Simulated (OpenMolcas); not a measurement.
Multiconfigurational calculation, with input and output: Nb³⁺ complex

- system: Nb³⁺ with 6 ligands (OH; octahedron, 2.15 Å), neutralised by 6 outer point charges of +0.5 e, whose field is part of the energies.
- method: state-averaged SS-CASPT2, IPEA shift 0.25, sigma2 shift 0.3 hartree, closed shells 4s 4p of the metal and the valence shells of the ligands correlated, active space 2 electrons in the shell 4d, basis ANO-RCC-VDZP on the metal and ANO-RCC-VDZP on the ligands, DKH2 scalar Hamiltonian, spin-orbit coupling by RASSI with atomic mean-field integrals (OpenMolcas)

**Input**
```
&GATEWAY
Coord
13

Nb 0.0 0.0 0.0
O 2.150000 0.000000 0.000000
H 2.559940 0.879119 0.000000
O 0.000000 2.150000 0.000000
H 0.000000 2.559940 0.879119
O -2.150000 0.000000 0.000000
H -2.559940 -0.879119 0.000000
O 0.000000 -2.150000 0.000000
H 0.000000 -2.559940 -0.879119
O 0.000000 0.000000 2.150000
H 0.879119 0.000000 2.559940
O 0.000000 0.000000 -2.150000
H -0.879119 0.000000 -2.559940
Basis=Nb.ANO-RCC-VDZP,H.ANO-RCC-VDZP,O.ANO-RCC-VDZP
Group=XYZ
NoMove
AngMom=0.0 0.0 0.0
AMFI
RICD
XField
3 Angstrom 0
5.150000 0.000000 0.000000 0.500000
0.000000 5.150000 0.000000 0.500000
0.000000 0.000000 5.150000 0.500000
&SEWARD
&RASSCF
FileOrb=start.orb
Symmetry=1
Spin=3
nActEl=2 0 0
Inactive=24 24
Ras2=5 0
CIRoot=10 10 1
SDav=10
CIMx=300
Iter=150 100
PrWF=0.3
OrbListing=Nothing
MaxOrb=0
LevShft=1.0
>>> COPY $Project.JobIph JOB001
&RASSCF
FileOrb=start.orb
Symmetry=1
Spin=1
nActEl=2 0 0
Inactive=24 24
Ras2=5 0
CIRoot=15 15 1
SDav=15
CIMx=300
Iter=150 100
PrWF=0.3
OrbListing=Nothing
MaxOrb=0
LevShft=1.0
>>> COPY $Project.JobIph JOB002
&RASSI
NrOfJobIphs=2 10 15
1 2 3 4 5 6 7 8 9 10
1 2 3 4 5 6 7 8 9 10 11 12 13 14 15
IphNames
JOB001
JOB002
EJob
SpinOrbit
DIPRint=1.0
SOCoupling=1000.0
Subsets=2
Property=9
'ANGMOM' 1 'ANGMOM' 2 'ANGMOM' 3 'MLTPL  1' 1 'MLTPL  1' 2 'MLTPL  1' 3
'AMFI' 1 'AMFI' 2 'AMFI' 3
SOProperty=3
'ANGMOM' 1 'ANGMOM' 2 'ANGMOM' 3
>>> COPY JOB001 $Project.JobIph
&CASPT2
Multistate=10 1 2 3 4 5 6 7 8 9 10
NoMult
Frozen=11 9
IPEA=0.25
Sig2=0.3
MaxIter=60
WThr=0.0 0.3 0.05
PrWF=0.5
NoMix
>>> COPY JOB002 $Project.JobIph
&CASPT2
Multistate=15 1 2 3 4 5 6 7 8 9 10 11 12 13 14 15
NoMult
Frozen=11 9
IPEA=0.25
Sig2=0.3
MaxIter=60
WThr=0.0 0.3 0.05
PrWF=0.5
NoMix
```

The file start.orb holds starting orbitals from an earlier step. A driver script formed the levels outside the program, from RASSI's spin-orbit matrix and the CASPT2 energies (for multi-state variants, the effective Hamiltonian), averaged over the components of each term or state. The log and the time are those of the CASPT2 step.

Run as:
```bash
OMP_NUM_THREADS=1 MOLCAS_MEM=2457 MOLCAS_PROJECT=a pymolcas a.inp > a.log  # once for each step of the input, in one work folder
```

**Output (extracts)**
```
--- CASPT2 ---
Orbital specifications:
      -----------------------

      Symmetry species                           1   2
                                                ag  au
      Frozen orbitals                           11   9
      Inactive orbitals                         13  15
      Active orbitals                            5   0
      Secondary orbitals                        49  55
      Deleted orbitals                           0   0
      Number of basis functions                 78  79
Type of calculation                        SS-CASPT2
      Fock operator                              state-specific
      IPEA shift                                 0.25
      Real shift                                 0.00
      Imaginary shift                            0.00
      Sigma^2 regularizer                        0.30
      The input orbitals will be transformed to quasi-canonical
Reference energy:       -4270.7209172908
      E2 (Non-variational):      -1.6156461210
      Shift correction:          -0.0000573855
      E2 (Variational):          -1.6157035065
      Total energy:           -4272.3366207973
      Residual norm:              0.0000008230
      Reference weight:           0.67129
      Contributions to the CASPT2 correlation energy
      Active & Virtual Only:         -0.0046256189
      One Inactive Excited:          -0.1038729986
      Two Inactive Excited:          -1.5071475035
Reference energy:       -4270.7209172908
      E2 (Non-variational):      -1.6154021788
      Shift correction:          -0.0000568035
      E2 (Variational):          -1.6154589823
      Total energy:           -4272.3363762731
      Residual norm:              0.0000002772
      Reference weight:           0.67137
      Contributions to the CASPT2 correlation energy
      Active & Virtual Only:         -0.0046256702
      One Inactive Excited:          -0.1036294132
      Two Inactive Excited:          -1.5071470954
::    CASPT2 Root  1     Total energy:  -4272.33662080
::    CASPT2 Root  2     Total energy:  -4272.33637627
::    CASPT2 Root  3     Total energy:  -4272.33488867
::    CASPT2 Root  4     Total energy:  -4272.25375431
::    CASPT2 Root  5     Total energy:  -4272.25409879
::    CASPT2 Root  6     Total energy:  -4272.25375745
::    CASPT2 Root  7     Total energy:  -4272.23350768
::    CASPT2 Root  8     Total energy:  -4272.22993641
::    CASPT2 Root  9     Total energy:  -4272.22998360
::    CASPT2 Root 10     Total energy:  -4272.16132801
--- CASPT2 ---
Orbital specifications:
      -----------------------

      Symmetry species                           1   2
                                                ag  au
      Frozen orbitals                           11   9
      Inactive orbitals                         13  15
      Active orbitals                            5   0
      Secondary orbitals                        49  55
      Deleted orbitals                           0   0
      Number of basis functions                 78  79
Type of calculation                        SS-CASPT2
      Fock operator                              state-specific
      IPEA shift                                 0.25
      Real shift                                 0.00
      Imaginary shift                            0.00
      Sigma^2 regularizer                        0.30
      The input orbitals will be transformed to quasi-canonical
Reference energy:       -4270.6773991246
      E2 (Non-variational):      -1.6296855388
      Shift correction:          -0.0001736223
      E2 (Variational):          -1.6298591611
      Total energy:           -4272.3072582856
      Residual norm:              0.0000003048
      Reference weight:           0.66701
      Contributions to the CASPT2 correlation energy
      Active & Virtual Only:         -0.0088494767
      One Inactive Excited:          -0.1092543583
      Two Inactive Excited:          -1.5115817037
Reference energy:       -4270.6745859760
      E2 (Non-variational):      -1.6290523559
      Shift correction:          -0.0000969144
      E2 (Variational):          -1.6291492703
      Total energy:           -4272.3037352463
      Residual norm:              0.0000009211
      Reference weight:           0.66751
      Contributions to the CASPT2 correlation energy
      Active & Virtual Only:         -0.0085418630
      One Inactive Excited:          -0.1093259273
      Two Inactive Excited:          -1.5111845656
::    CASPT2 Root  1     Total energy:  -4272.30725829
::    CASPT2 Root  2     Total energy:  -4272.30373525
::    CASPT2 Root  3     Total energy:  -4272.30365830
::    CASPT2 Root  4     Total energy:  -4272.30275160
::    CASPT2 Root  5     Total energy:  -4272.30252269
::    CASPT2 Root  6     Total energy:  -4272.26323942
::    CASPT2 Root  7     Total energy:  -4272.23499350
::    CASPT2 Root  8     Total energy:  -4272.23523280
::    CASPT2 Root  9     Total energy:  -4272.23240261
::    CASPT2 Root 10     Total energy:  -4272.22725614
::    CASPT2 Root 11     Total energy:  -4272.22702120
::    CASPT2 Root 12     Total energy:  -4272.22686934
::    CASPT2 Root 13     Total energy:  -4272.15130455
::    CASPT2 Root 14     Total energy:  -4272.15142490
::    CASPT2 Root 15     Total energy:  -4272.12947854
```

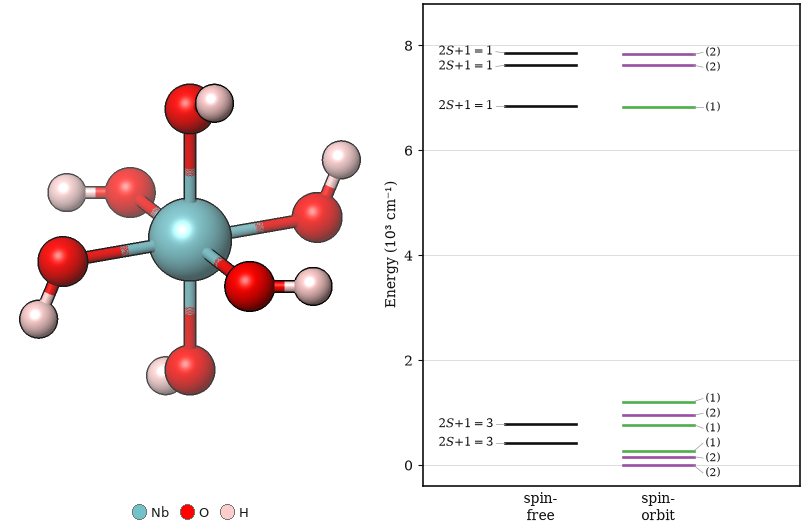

Fig. 1: Nb³⁺ (4d²) with 6 ligands, OH⁻, at 2.15 Å (arrangement: octahedron, Ci), neutralised by outer point charges of +0.5 e, and its levels. Labels give the representation in O, Td, D4 or D3 as the site allows (double group for half-integer spin) where it could be assigned and, in brackets, the degeneracy; spin-free states, where drawn, share the zero of the spin-orbit levels. The ground level is doubly degenerate, 100 % from states of spin multiplicity 3. Its principal g values are 0.00, 0.00 and 1.57, easy-axis. The next level lies at 162 cm⁻¹.

**Results in brief**

| quantity | value |
| --- | --- |
| outcome | converged |
| energy of the lowest spin-free term | −4272.33650 hartree |
| energy of the lowest spin-orbit level | −4272.33843 hartree |
| CASPT2 correlation energy | −1.6156 hartree |
| largest spread among components of a term | 74.9 cm⁻¹ |
| lowest reference weight | 0.638 |
| hardware | 1 thread of Arm Neoverse V1, 24 GiB of memory available, shared host |
| wall time | 1.9 min |
| peak memory | 0.38 GiB |

**Notes**

The components of ³ (unassigned), which symmetry makes degenerate, are split by 75 cm⁻¹ in CASPT2, and those of 3 more by over 50 cm⁻¹. This is an artefact; the levels of such states rest on averages and are uncertain by about as much. Limits: orbital doublet at a regular site, Jahn-Teller distortion not allowed for; distances are set from ionic radii, not optimised.
